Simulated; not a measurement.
# Quasiparticle gap of WSO (2H monolayer (Janus)), part 2 of 2

Aim: the quasiparticle gap of WSO (2H monolayer (Janus)), starting from PBE.

PBE, then G0W0 on it, plane waves, PAW. Known limits of the many-body steps: not at the basis limit; coarse mesh for a sheet; no spin-orbit coupling.

So far. Step 2 (The PBE band structure): The gap is indirect, with the least direct gap 0.77 eV higher. Step 3 (One-shot GW): The gap on the mesh goes from 1.55 eV to 2.39 eV, a correction of +0.84 eV. Between the two edge states, bare exchange in place of the xc potential would open the gap by 5.83 eV, and correlation takes back 4.99 eV.

**3. One-shot GW (continued)**

Level of this step: G0W0 on PBE, plane waves, PAW; PAW set soft_1.

Limits: finite bands, cutoff and mesh; coarse mesh for a sheet; no spin-orbit coupling. v1 is the top filled band, c1 the lowest empty one. Levels before and after the correction, in eV, zero at the valence-band top of each column:

|  | conduction bottom | valence top |
| --- | --- | --- |
| Kohn-Sham | 1.55 | 0.00 |
| G0W0 | 2.39 | 0.00 |

```
                        level  occupation  energy (eV)
Kohn-Sham                Γ v2           2       -2.226
Kohn-Sham                Γ v1           2        0.000
Kohn-Sham             Γ c1-c2           0        2.338
Kohn-Sham  (0.333 0.333 0) v2           2       -3.207
Kohn-Sham  (0.333 0.333 0) v1           2       -0.946
Kohn-Sham  (0.333 0.333 0) c1           0        1.553
Kohn-Sham  (0.333 0.333 0) c2           0        3.133
     G0W0                Γ v2           2       -2.381
     G0W0                Γ v1           2        0.000
     G0W0             Γ c1-c2           0        3.358
     G0W0  (0.333 0.333 0) v2           2       -3.443
     G0W0  (0.333 0.333 0) v1           2       -1.031
     G0W0  (0.333 0.333 0) c1           0        2.393
     G0W0  (0.333 0.333 0) c2           0        4.107
```

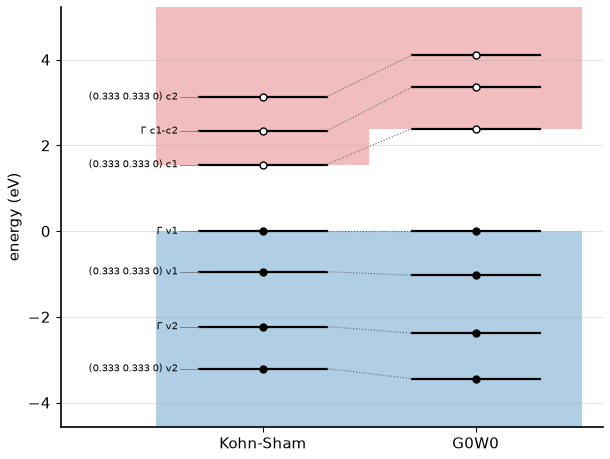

Levels before and after the correction. Shaded: valence and conduction bands. Filled marks are occupied levels, open marks empty ones.

How the two edges are built up, in eV (the quasiparticle level is the starting level plus Σx plus Σc less Vxc):

```csv
run,edge,start,Σx,Σc,Vxc,Z,QP
G0W0,valence top,-5.61,-20.78,1.28,-19.30,0.73,-5.82
G0W0,conduction bottom,-4.06,-16.30,-3.71,-20.64,0.74,-3.42
```

**4. What spin-orbit coupling does to the gap**

Spin-orbit coupling can split or shift the edges; a non-collinear run measures by how much.

This step: DFT, PBE with spin-orbit coupling, plane waves, PAW; PAW set soft_1.

input.yaml reads:

```yaml
crystal:
  lattice:
    - [3.0054232082, 0.0, 0.0]
    - [-1.5027116041, 2.6027728474, 0.0]
    - [0.0, 0.0, 28.8]
  atoms:
    - { symbol: W, position: [0.3333333333, 0.6666666667, 0.5081420806] }
    - { symbol: O, position: [0.6666666667, 0.3333333333, 0.5486219072] }
    - { symbol: S, position: [0.6666666667, 0.3333333333, 0.4513780928] }
  periodic: [true, true, false]
kpoints:
  mp_grid: { grid: [9, 9, 1] }
  band_path:
    path:
      - [0, 0, 0]
      - [0.5, 0, 0]
      - [0.3333333333333, 0.3333333333333, 0]
      - [0, 0, 0]
    npoints: 10
hamiltonian:
  xc: pbe
  pseudopotentials: { kind: paw_fr, paw: { folder: soft_1 } }
scf:
  occupations: { method: fixed }
  n_extra_bands: 10
magnetization:
  noncollinear: true
  spin_orbit: true
output:
  eigenvalues: true
```

Run with:

```
dft run input.yaml --threads 4 --pin off --max-ram 17510MiB --backend cpu --events-out ev --progress --plain --runs-dir out
```

Numbers of over 12 decimals in the logs are rounded to 6 here.

The program printed:

```text
[...]
non-collinear run that drives no moment, with spin-orbit: no starting moment large enough to seed its density (crystal.atoms[].spin), no starting occupations that ask for one, no magnetisation constraint and no magnetic field, so the semilocal B_xc is pinned to zero
Crystal: 3 atoms, lattice volume = 225.286 Å³
Basis set: ecut = 420 eV, 4249 PW (Γ)
Bands: 36, of which v1, the nominal top of the filled ones, is band 26 counted from 1 (25 counted from 0)
Symmetry: 6 space group operations + 6 with time reversal
[...]
k-points: 12 of 81 (time reversal used)
Projection manifold: j_resolved (fully-relativistic pseudo-atomic orbitals)
[...]
SCF iter   1: F=—  HF=-11883.042730 eV  |F-HF|=—  |Δ(HF+E_count)|=         —  Δρ=5.20e-2  dr2=7.28e0  dr2_m=0.00e0 (ungated)  ethr=3.10e-3  |M|=0.00e0 ∫|m|=0.00e0 μB  |m|>n=0.0e0 m-floor=0.0e0 τ_xc=0.0e0  β_m=0.30  ⟨swp⟩=8.2  Hψ=2838  notcnv=0  defer=69
[...]
SCF iter  11: F=-11881.398071 eV  HF=-11881.398071 eV  |F-HF|=4.90e-8  |Δ(HF+E_count)|=   2.02e-7  Δρ=4.97e-6  dr2=6.16e-8  dr2_m=0.00e0 (ungated)  ethr=3.85e-10  |M|=0.00e0 ∫|m|=0.00e0 μB  |m|>n=0.0e0 m-floor=0.0e0 τ_xc=0.0e0  ⟨swp⟩=28.1  Hψ=4728  notcnv=0
SCF 1 converged in 11 iterations: F = -11881.398071 eV  dr2 = 6.16e-8
[...]
SCF converged after 11 iterations
Magnetization: |M| = 0.0000 μB,  M = (+0.0000, +0.0000, +0.0000) μB
Absolute magnetization: 0.0000 μB (∫|m|)
  site 0: m = (+0.0000, +0.0000, +0.0000) μB, |m| = 0.0000 μB  (R = 0.86 Å)
  site 1: m = (+0.0000, +0.0000, +0.0000) μB, |m| = 0.0000 μB  (R = 0.86 Å)
  site 2: m = (+0.0000, +0.0000, +0.0000) μB, |m| = 0.0000 μB  (R = 0.98 Å)
Free energy (F): -11881.398071 eV
[...]
Internal energy: -11881.398071 eV  (E = F + TS)
E sigma→0 (E₀):  -11881.398071 eV
Fermi energy:    -5.607890 eV
[...]
--- Band table (eV; the first three rows and the last of 12) ---
  k-point 0: bands = [... 22 lower, -7.8244, -7.8244, -5.6079, -5.6079, -3.3514, -3.3514, -3.2411, -3.2411, ... 6 higher]
  k-point 1: bands = [... 22 lower, -8.0357, -7.9672, -5.8535, -5.8473, -3.6073, -3.4999, -3.2424, -3.1380, ... 6 higher]
  k-point 2: bands = [... 22 lower, -8.2409, -8.1605, -6.6182, -6.5798, -3.8208, -3.6109, -3.3196, -3.2590, ... 6 higher]
  k-point 11: bands = [... 22 lower, -8.8516, -8.7915, -6.7519, -6.3537, -4.0879, -4.0806, -2.5341, -2.4506, ... 6 higher]
  ° read free of the cell's end (the report's vacuum.weakly_bound_levels)
```

It took 13 s on 4 threads of Intel Xeon 6975P-C (Granite Rapids), shared host; peak memory 1 GiB.

Numbers from this step:

```yaml
filled_bands: 26
gap: 1.520 eV
valence_top_at: Γ
conduction_bottom_at: K
least_direct_gap: 2.183 eV
cell_height: 28.80 Å
thickness_between_outer_atoms: 2.801 Å
ionisation_potential_top_face: 6.413 eV
electron_affinity_top_face: 4.893 eV
```

The gap stands −0.03 eV against PBE.

With spin-orbit coupling the PBE gap goes from 1.553 eV to 1.520 eV, a change of −0.033 eV, read at the same corners and edge points and on the mesh. Added to the G0W0 gap, 2.393 eV, it gives 2.360 eV.

**5. What came out**

* PBE gap: 1.55 eV, indirect
* G0W0 gap on the mesh: 2.39 eV, from k = Γ to k = (0.333, 0.333, 0.000)
* with the spin-orbit change: 2.36 eV
* GW settings: 6×6×1 mesh, 436 empty bands, screening to 90 eV, PAW set soft_1 files
* known limits: not at the basis limit; coarse mesh for a sheet

What this shows: G0W0 changes the gap by +0.84 eV, from 1.55 eV to 2.39 eV on the mesh: the valence edge shifts by −0.21 eV and the conduction edge by +0.63 eV on the run's own scale; in a sheet such absolute shifts are far from their band limit. Z is 0.73 and 0.74 at the edges, as usual for well-defined quasiparticles. The GW step took 93 s, about 34 times the 2.7 s of the PBE step. Bands and cutoff are finite, so the gap is not at the basis limit. The miss can reach some tenths of an eV and take either sign; the mesh is an error of its own. The mesh in the plane is coarse for a sheet; gap and any exciton binding can still move on denser ones.

[Paths, hosts, dates, memory and timing lines, banners, echoed tables and standing remarks are left out of the program output.]

[Logs are printed without paths, hosts, clocks, repeated set-up lines and the standing remarks that a program may print on its own settings, such as how far it seeks lower states.]

[Runs of the session that timed out or met a known fault of the program may be left out.]

[Cells called generated may have been cut or substituted from an entry of the Crystallography Open Database or the Materials Project.]

[Hosts, paths, dates, database ids (printed as entryN), source tags and the programs' standing remarks are cut or masked in the printed files.]
